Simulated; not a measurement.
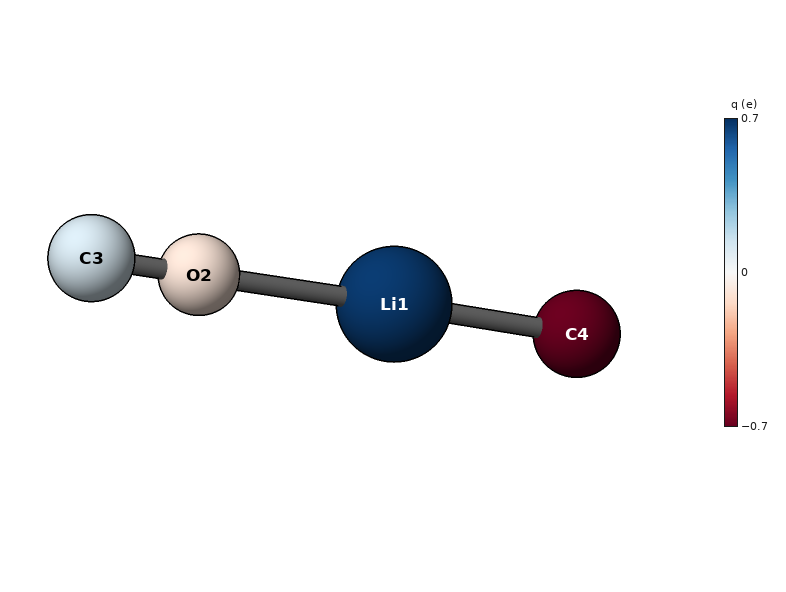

Atoms are coloured by their Mulliken charges. Charge 0, doublet. The geometry was computed by an optimisation with PBE0-D4/def2-TZVP. No frequency run is at hand to confirm it as a minimum. Method: UKS PBE0-D4/def2-TZVP.

List the Mulliken charges.

| atom | value (e) |
| --- | --- |
| Li1 | 0.67 |
| O2 | −0.09 |
| C3 | 0.11 |
| C4 | −0.69 |

The determinant isn't a pure spin state (⟨S²⟩ up to 1.74).

Mulliken values depend strongly on the basis set and can even reverse the polarity of a bond.

Time and hardware: the PBE0-D4/def2-TZVP run behind this (4 atoms in its input) took 6.7 min (wall time) on 2 threads of Intel Xeon Platinum 8375C. The host was shared, and the program was a development build.
